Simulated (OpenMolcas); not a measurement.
# AlSbH3F: single-point calculation (part 1 of 3)

System: AlSbH3F.
Method: CASSCF/ANO-R1, sfX2C (OpenMolcas 26.06).

The geometry comes from this level: PBE0-D4/def2-TZVP.

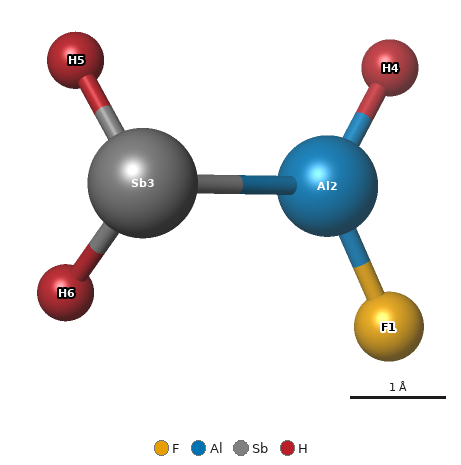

*The structure (ball-and-stick view, seen at a tilt; atoms are numbered from 1 in the order of the input). Sticks mark near contacts.*

Bond lengths as drawn: Al–F 1.65 Å, Al–H 1.58 Å, Al–Sb 2.64 Å and H–Sb 1.71 Å.

**The input**
```
* AlFH3Sb CASSCF
&gateway
coord
input.xyz
basis
ANO-R0
group
NoSym
&seward
&rasscf
fileorb
$CurrDir/step1.LocOrb
alter
2
1 32 38
1 39 43
spin
1
nactel
2 0 0
inactive
37
ras2
2
orblisting
Nothing
>>> COPY $Project.RunFile RUNFIL1
>>> COPY $Project.RasOrb INPORB
&gateway
coord
input.xyz
basis
ANO-R1
group
NoSym
ricd
&seward
>>> COPY $Project.RunFile RUNFIL2
&expbas
&rasscf
fileorb
$Project.ExpOrb
spin
1
nactel
2 0 0
inactive
37
ras2
2
orblisting
Nothing
```

**File input.xyz**
```
6

F     -1.114600    -1.632400     1.262300
Al    -0.336100    -1.039300    -0.069800
Sb     1.279900     1.003700     0.334800
H     -0.594800    -1.800700    -1.431700
H      0.842100     1.592000    -1.209900
H     -0.034400     1.812900     1.068100
```

Launched with:
```bash
export MOLCAS_MEM=1860
pymolcas step2.input > step2.log
```

**Output**
```
--- Start Module: gateway ---

                                              &GATEWAY

                       available to each process: 1.9 GB of memory, 1 thread

++    Symmetry information:
      ---------------------

                    Character Table for C1

                             E
                    a        1  x, y, xy, Rz, z, xz, Ry, yz, Rx, I
--

++    Basis set information:
      ----------------------

      Basis set label: F.ANO-R...2S1P.

      Electronic valence basis set:
      ------------------
      Associated Effective Charge   9.000000 au
      Associated Actual Charge      9.000000 au
      Nuclear Model: Finite nucleus - Gaussian distribution
        Gaussian exponent, Xi/bohr**(-2):  5.35469E+08

      Shell  nPrim  nBasis  Cartesian Spherical Contaminant
         s      13       2        X
         p       8       1        X

      Basis set label: AL.ANO-R...3S2P.

      Electronic valence basis set:
      ------------------
      Associated Effective Charge  13.000000 au
      Associated Actual Charge     13.000000 au
      Nuclear Model: Finite nucleus - Gaussian distribution
        Gaussian exponent, Xi/bohr**(-2):  4.43360E+08

      Shell  nPrim  nBasis  Cartesian Spherical Contaminant
         s      16       3        X
         p      11       2        X

      Basis set label: SB.ANO-R...5S4P2D.

      Electronic valence basis set:
      ------------------
      Associated Effective Charge  51.000000 au
      Associated Actual Charge     51.000000 au
      Nuclear Model: Finite nucleus - Gaussian distribution
        Gaussian exponent, Xi/bohr**(-2):  1.89752E+08

      Shell  nPrim  nBasis  Cartesian Spherical Contaminant
         s      23       5        X
         p      18       4        X
         d      12       2                 X

      Basis set label: H.ANO-R...1S.

      Electronic valence basis set:
      ------------------
      Associated Effective Charge   1.000000 au
      Associated Actual Charge      1.000000 au
      Nuclear Model: Finite nucleus - Gaussian distribution
        Gaussian exponent, Xi/bohr**(-2):  2.12482E+09

      Shell  nPrim  nBasis  Cartesian Spherical Contaminant
         s       7       1        X
--

++    Molecular structure info:
      -------------------------

                    ************************************************
                    **** Cartesian Coordinates / bohr, angstrom ****
                    ************************************************

     Center  Label                x              y              z                     x              y              z
        1      F1              -2.106289      -3.084789       2.385401             -1.114600      -1.632400       1.262300
        2      AL2             -0.635137      -1.963992      -0.131903             -0.336100      -1.039300      -0.069800
        3      SB3              2.418660       1.896718       0.632680              1.279900       1.003700       0.334800
        4      H4              -1.124009      -3.402830      -2.705521             -0.594800      -1.800700      -1.431700
        5      H5               1.591338       3.008444      -2.286380              0.842100       1.592000      -1.209900
        6      H6              -0.065007       3.425884       2.018416             -0.034400       1.812900       1.068100

                    ***************************************
                    *    InterNuclear Distances / bohr    *
                    ***************************************

               1 F1            2 AL2           3 SB3           4 H4            5 H5            6 H6
    1 F1       0.000000
    2 AL2      3.123667        0.000000
    3 SB3      6.954323        4.981501        0.000000
    4 H4       5.194566        2.988772        7.195784        0.000000
    5 H5       8.522058        5.858676        3.231301        6.975186        0.000000
    6 H6       6.833036        5.830926        3.229120        8.370688        4.631307        0.000000

                    *******************************************
                    *    InterNuclear Distances / angstrom    *
                    *******************************************

               1 F1            2 AL2           3 SB3           4 H4            5 H5            6 H6
    1 F1       0.000000
    2 AL2      1.652973        0.000000
    3 SB3      3.680069        2.636097        0.000000
    4 H4       2.748846        1.581590        3.807845        0.000000
    5 H5       4.509679        3.100278        1.709931        3.691110        0.000000
    6 H6       3.615887        3.085593        1.708777        4.429577        2.450782        0.000000
--

            Nuclear Potential Energy            288.59746645 au

--- Stop Module: gateway /rc=_RC_ALL_IS_WELL_ ---

--- Start Module: seward ---

                                              &SEWARD

                       available to each process: 1.9 GB of memory, 1 thread

               SEWARD will generate:
                  Multipole Moment integrals up to order  2
                  Kinetic Energy integrals
                  Nuclear Attraction integrals (finite nuclei - Gaussian type)
                  One-Electron Hamiltonian integrals
                  Velocity integrals
                  Relativistic X2C integrals
                  Orbital angular momentum around (  1.3871   0.7108   0.6784 )
                  Velocity quadrupole around (  1.3871   0.7108   0.6784 )
                  Atomic mean-field integrals
                  Two-Electron Repulsion integrals

                   Integrals are discarded if absolute value <: 1.00E-14
                   Integral cutoff threshold is set to       <: 1.00E-16

            Nuclear Potential Energy            288.59746645 au

      Basis set specifications :
      Symmetry species         a
      Basis functions           44

--- Stop Module: seward /rc=_RC_ALL_IS_WELL_ ---
--- Module seward spent 2 seconds ---

--- Start Module: rasscf ---

                                              &RASSCF

                       available to each process: 1.9 GB of memory, 1 thread

      Header of the ONEINT file:
      --------------------------

      OrdInt status: non-squared

      Cartesian coordinates in angstrom:
      -----------------------------------------------------
      No.  Label        X            Y            Z
      -----------------------------------------------------
       1   F1        -1.11460000  -1.63240000   1.26230000
       2   AL2       -0.33610000  -1.03930000  -0.06980000
       3   SB3        1.27990000   1.00370000   0.33480000
       4   H4        -0.59480000  -1.80070000  -1.43170000
       5   H5         0.84210000   1.59200000  -1.20990000
       6   H6        -0.03440000   1.81290000   1.06810000
      -----------------------------------------------------
      Nuclear repulsion energy =  288.59746645

++    Wave function specifications:
      -----------------------------

      Number of closed shell electrons          74
      Number of electrons in active shells       2
      Max number of holes in RAS1 space          0
      Max nr of electrons in RAS3 space          0
      Number of inactive orbitals               37
      Number of active orbitals                  2
      Number of secondary orbitals               5
      Spin quantum number                      0.0
      State symmetry                             1
--

++    Orbital specifications:
      -----------------------

      Symmetry species                           1
                                                 a
      Frozen orbitals                            0
      Inactive orbitals                         37
      Active orbitals                            2
      RAS1 orbitals                              0
      RAS2 orbitals                              2
      RAS3 orbitals                              0
      Secondary orbitals                         5
      Deleted orbitals                           0
      Number of basis functions                 44
--

++    CI expansion specifications:
      ----------------------------

      Number of CSFs                             3
      Number of spin combinations                3
      Number of determinants                     4
      Number of root(s) required                 1
      Root chosen for geometry opt.              1
      CI root used                               1

      highest root included in the CI            1
      max. size of the explicit Hamiltonian      3
--

++    Optimization specifications:
      ----------------------------

      RASSCF algorithm: Conventional
      Maximum number of macro iterations       200
      Maximum number of SX iterations          100
      Threshold for RASSCF energy            1.000E-08
      Threshold for max MO rotation          1.000E-01
      Threshold for max BLB element          1.000E-04
      Level shift parameter                  5.000E-01
      Make Quasi-Newton update
--

      The MO-coefficients are taken from the file:
      step1.LocOrb
      Title:Localised orbitals

      Total molecular charge    0.00

      Molecular orbitals exchanged:
        In symmetry  1 :  32  38
        In symmetry  1 :  39  43

      ************************************************************************************************************************
      *                                            Wave function control section                                             *
      ************************************************************************************************************************

                                         RASSCF iterations: Energy and convergence statistics
                                         ----------------------------------------------------

          iter iter root      energy       change     param      element    value   shift minimum  type update hh:mm:ss
 Nr of preliminary CI iterations:   1
      Total energies have been shifted. Add                -6000.00 au
        1   1   10    1  -821.29050781    0.00E+00   2.50E-01*  30  39 1  6.91E-03*  0.00   0.00    SX    NO    0:00:00
        2   1   11    1  -821.29364065   -3.13E-03* -7.68E-02   30  39 1  9.45E-03*  0.00   0.00    SX    NO    0:00:00
        3   1    9    1  -821.29415031   -5.10E-04*  3.28E-02   34  43 1 -6.48E-03*  0.00   0.00    SX    NO    0:00:00
        4   1    9    1  -821.29440163   -2.51E-04* -1.70E-02   30  39 1  5.55E-03*  0.00   0.00    SX    NO    0:00:00
        5   1    9    1  -821.29446852   -6.69E-05* -3.82E-02   30  39 1  3.01E-03*  0.00   1.66    QN   YES    0:00:00
        6   1    9    1  -821.29451098   -4.25E-05* -1.74E-02   34  43 1  4.24E-03*  0.00   0.69    QN   YES    0:00:00
        7   1    8    1  -821.29452093   -9.95E-06* -7.63E-03   34  43 1 -3.46E-03*  0.00   0.55    LS   YES    0:00:00
        8   1    8    1  -821.29452355   -2.62E-06* -3.21E-03   30  39 1 -7.49E-04*  0.00   0.58    LS   YES    0:00:00
        9   1    8    1  -821.29452377   -2.19E-07* -2.26E-03   34  43 1 -1.42E-03*  0.00   0.50    QN   YES    0:00:00
       10   1    7    1  -821.29452551   -1.74E-06* -3.35E-03   34  43 1 -6.00E-04*  0.00   2.50    LS   YES    0:00:00
       11   1    7    1  -821.29452608   -5.71E-07* -1.89E-03   30  39 1  4.69E-04*  0.00   0.74    QN   YES    0:00:00
       12   1    7    1  -821.29452652   -4.37E-07*  2.27E-03   30  39 1  1.20E-04*  0.00   1.89    QN   YES    0:00:00
       13   1    7    1  -821.29452684   -3.26E-07*  4.13E-03   30  39 1 -1.17E-04*  0.00   1.39    QN   YES    0:00:00
       14   1    7    1  -821.29452725   -4.08E-07*  1.51E-02   30  39 1 -2.82E-04*  0.00   1.87    QN   YES    0:00:00
       15   1    8    1  -821.29452837   -1.12E-06* -1.65E-02   30  39 1 -5.48E-04*  0.00   1.33    QN   YES    0:00:00
       16   1    8    1  -821.29452950   -1.13E-06* -2.32E-02   30  39 1 -6.16E-04*  0.00   2.50    LS   YES    0:00:00
       17   1    8    1  -821.29453015   -6.51E-07* -5.31E-03   30  39 1 -7.19E-04*  0.00   1.10    QN   YES    0:00:00
       18   1    7    1  -821.29453092   -7.74E-07* -4.75E-03   30  39 1 -3.98E-04*  0.00   1.91    LS   YES    0:00:00
       19   1    7    1  -821.29453124   -3.12E-07* -9.91E-04   30  39 1 -1.13E-04*  0.00   1.20    QN   YES    0:00:00
       20   1    6    1  -821.29453130   -6.91E-08* -5.84E-04   33  39 1  2.62E-05   0.00   1.43    QN   YES    0:00:00
       21   1    6    1  -821.29453133   -2.21E-08* -3.60E-04   30  39 1  3.88E-05   0.00   1.21    QN   YES    0:00:00
       22   1    6    1  -821.29453134   -9.20E-09  -5.86E-04   33  44 1 -2.25E-05   0.00   1.67    QN   YES    0:00:00
      Convergence after 22 iterations
       23   1    6    1  -821.29453134   -6.33E-09  -5.86E-04   34  43 1 -1.46E-05   0.00   1.67    QN   YES    0:00:00

      ************************************************************************************************************************
                                                      Wave function printout:
                       occupation of active orbitals, and spin coupling of open shells (u,d: Spin up or down)
      ************************************************************************************************************************

      Note: transformation to natural orbitals
      has been made, which may change the order of the CSFs.

      printout of CI-coefficients larger than  0.05 for root  1
      energy=   -6821.294531
      conf/sym  11     Coeff  Weight
             1  20   0.99533 0.99068
             3  02  -0.09654 0.00932

      Natural orbitals and occupation numbers for root  1
      sym 1:   1.981361   0.018639

      ************************************************************************************************************************
      *                                                    Final results                                                     *
      ************************************************************************************************************************

++    Final optimization conditions:
      ------------------------------

      Average CI energy                           -6821.29453134
      RASSCF energy for state  1                  -6821.29453134
      Super-CI energy                                -0.00000000
      RASSCF energy change                           -0.00000001
      Max change in MO coefficients               7.306E-04
      Max non-diagonal density matrix element    -5.857E-04
      Maximum BLB matrix element                 -1.462E-05
      (orbital pair  34,  43 in symmetry   1)
      Norm of electronic gradient            1.907E-05
--

      Final state energy(ies):
      ------------------------

::    RASSCF root number  1 Total energy:  -6821.29453134
      Von Neumann Entropy (Root   1) =  0.07625

      Mulliken population analysis for root number:  1
      -----------------------------------------------

++    Molecular charges:
      ------------------

      Mulliken charges per centre
      ---------------------------

                F1      AL2     SB3     H4      H5      H6
      Total    9.3242 12.0789 50.8899  1.4094  1.1381  1.1595

      N-E     -0.3242  0.9211  0.1101 -0.4094 -0.1381 -0.1595

      Total electronic charge=   76.000000

      Total            charge=   -0.000000
--

      Expectation values of various properties for root number:  1
      -----------------------------------------------------------

++    Molecular properties:
      ---------------------

      Charge (e):
                      =   -0.0000
      Dipole Moment (debye):
      Origin of the operator (angstrom)=    0.7340    0.3762    0.3590
                   X=  5.8938E-01               Y= -8.3648E-01               Z=  1.6785E+00           Total=  1.9658E+00
      Quadrupole Moment (debye*angstrom):
      Origin of the operator (angstrom)=    0.7340    0.3762    0.3590
                  XX= -5.6073E+01              XY= -4.3114E+00              XZ= -1.1412E+00              YY= -6.1822E+01
                  YZ= -4.3002E+00              ZZ= -6.3492E+01
      In traceless form (debye*angstrom)
                  XX=  6.5837E+00              XY= -6.4671E+00              XZ= -1.7119E+00              YY= -2.0389E+00
                  YZ= -6.4503E+00              ZZ= -4.5448E+00
--

      LoProp population analysis for root number:  1
      -----------------------------------------------

++    LoProp analysis:
      ----------------

++    Static properties:
      ------------------

      LoProp Charges per center

                   F1       AL2      SB3      H4       H5       H6
      Nuclear      9.0000  13.0000  51.0000   1.0000   1.0000   1.0000
      Electronic  -9.2379 -12.4261 -50.8619  -1.2550  -1.1044  -1.1148

      Total       -0.2379   0.5739   0.1381  -0.2550  -0.1044  -0.1148
--

      Natural Bond Order analysis for root number:  1
```

Cost: the OpenMolcas run behind this (6 atoms in its input) took 19 s (wall time) on one thread of Arm Neoverse V2. The host was shared with other jobs, which can slow a run.
